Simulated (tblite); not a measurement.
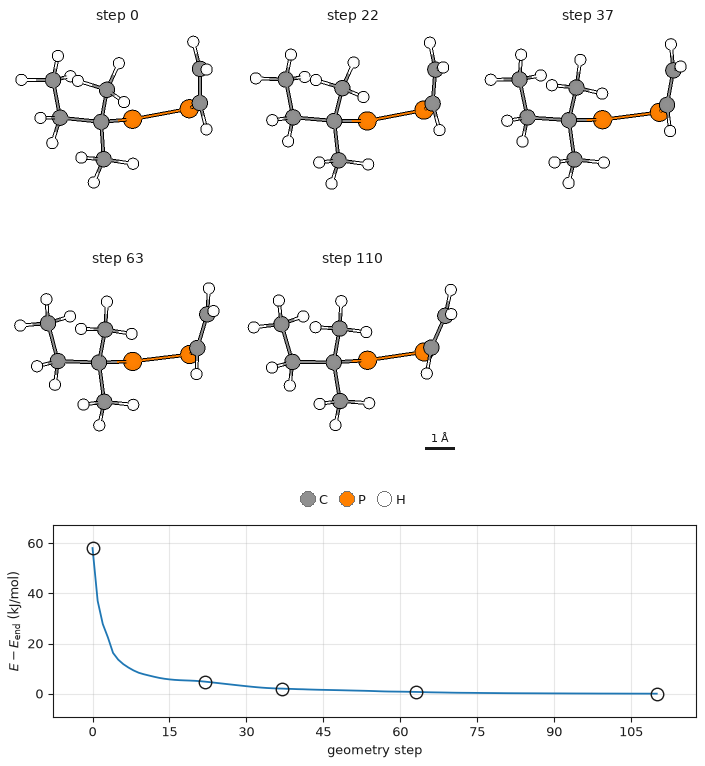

Frames of a relaxation of C$_{7}$H$_{14}$P$_{2}$, marked on the history of the run. The picture is a ball-and-stick view, seen at a tilt.

These are results of GFN2-xTB geometry optimisation, gas phase in tblite 0.8.0, not measurements. 

Q: What happens along the run?

A: The atom that moves furthest after the best rigid fit is an H atom (0.80 Å). Largest moves by element: H 0.80 Å, C 0.39 Å, P 0.10 Å. Some distances before and after: C–P 1.847 → 1.911 Å, C–H 1.134 → 1.090 Å, C–C 1.509 → 1.539 Å, C–H 1.101 → 1.079 Å. Bond angles that change, for instance: H–C–H 115.2° → 108.0°, P–C–C 114.8° → 108.4°, C–C–H 116.1° → 122.0°. Groups turn about C–C by about 20°, C–P by about 20°. After 110 geometry steps the energy has fallen by 58.1 kJ/mol. From step 0 to 22: an H atom moves most (0.23 Å), energy −53.3 kJ/mol. From step 22 to 37: an H atom moves most (0.30 Å), energy −2.76 kJ/mol. From step 37 to 63: an H atom moves most (0.28 Å), energy −1.32 kJ/mol. From step 63 to 110: an H atom moves most (0.26 Å), energy −0.70 kJ/mol.

```
step  E − E(0), kJ/mol
   0              0.00
   1            -21.06
   2            -30.30
   3            -35.64
   4            -41.82
   5            -44.49
   6            -46.29
   7            -47.65
   8            -48.80
   9            -49.72
  10            -50.33
  15            -52.38
  21            -53.09
  26            -54.20
  31            -55.30
  36            -56.00
  42            -56.39
  47            -56.64
  52            -56.88
  57            -57.18
  63            -57.37
  68            -57.59
  73            -57.73
  78            -57.83
  84            -57.91
  89            -57.96
  94            -57.99
  99            -58.03
 105            -58.05
 110            -58.07
```
